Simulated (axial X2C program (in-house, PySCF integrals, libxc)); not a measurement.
**Run report: HsB, relativistic diatomic calculation**

HsB, single determinant with Ω = 1/2. The distance is the PBE0 minimum at charge 0. Computed at this level: expectation values, HF and Kohn-Sham, two-component X2C with atomic mean-field Coulomb and Gaunt terms, Hs dyall-cv3z, B dyall-v3z (cores contracted) (axial X2C program (in-house, PySCF integrals, libxc)).

**Input file**
```
{"zs": [108, 5], "q": 0, "bas": ["dyall-cv3z", "dyall-v3z"], "r0": 2.19, "levels": ["PBE0", "HF", "r2SCAN", "B3LYP", "PBE"], "nst": 3}
```

The line is the task of a batch: nuclear charges, charge, bases, the levels to run, a first guess of the distance and further settings. This report covers the levels named above. The log is that of the reference distance, started from orbitals converged before.

The run was one of a batch that the task file lists, launched with:
```bash
python <driver script> task.json out
```

**Output**
```
two-component X2C + atomic mean field  PBE0
basis functions 263  fitting functions 1206  grid points 5076
iter        total energy     max residual
   1     -42801.156073331     1.22e-05
   2     -42801.156073339     1.82e-05
   3     -42801.156073340     2.47e-05
   4     -42801.156073349     5.73e-06
converged
one-electron -57903.85706955  Coulomb 15675.31022857  exact exchange -164.65694433  xc functional -507.75204012  nuclear repulsion 154.37908909  atomic mean-field constant -54.57933700
```

**Expectation values by level of theory**

| quantity | PBE0 | HF | r2SCAN | B3LYP | PBE |
| --- | --- | --- | --- | --- | --- |
| effective field for an electron dipole moment (GV/cm) | 196 | 1090 | 205 | 153 | 141 |
| field gradient at the first nucleus (a.u.) | −7.53 | −3.98 | −7.94 | −7.46 | −6.69 |
| field gradient at the second nucleus (a.u.) | −0.131 | −0.229 | −0.125 | −0.126 | −0.0914 |
| A∥/gI, first nucleus (MHz) | −5860 | −371 | −2150 | −5860 | −6090 |
| A∥/gI, second nucleus (MHz) | −410 | −589 | −449 | −407 | −407 |

Each column comes from one determinant with 3 or more unpaired spinors, which can mix states, in a basis with contracted cores. The levels disagree widely: the effective field runs from 141 to 1090 GV/cm and A∥/gI at the first nucleus runs from −6090 to −371 MHz. They may not all have settled in the same state, and these values aren't reliable properties of the molecule.

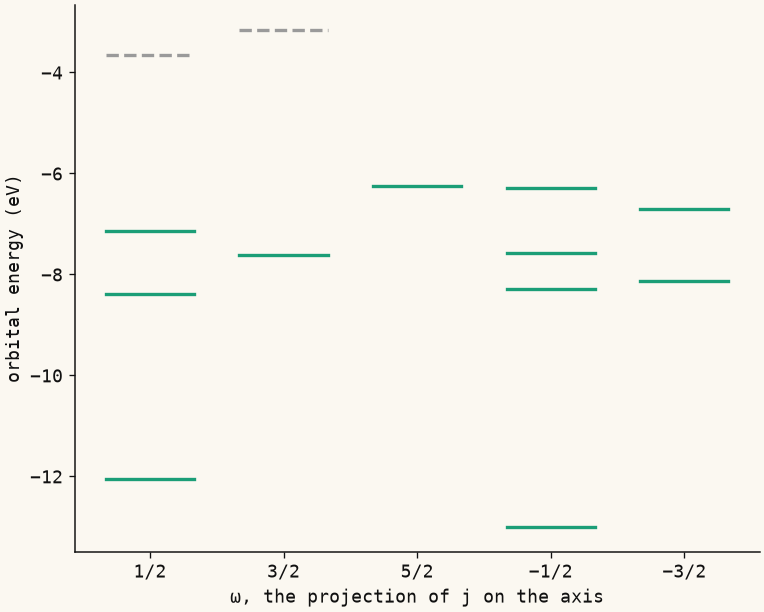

Orbital energies (PBE0) near the frontier at 1.85 Å, filled (solid) and empty (dashed). The highest filled spinor (5/2; 98 % Hs d) lies at −6.25 eV, the lowest empty one (1/2; 38 % Hs p, 24 % B p) at −3.66 eV.

**Key numbers**

- outcome: converged; the levels of theory disagree widely
- hardware: 1 thread of Arm Neoverse V1, 24 GiB of memory available, shared host
- wall time: 8.4 s
- peak memory: 0.5 GiB
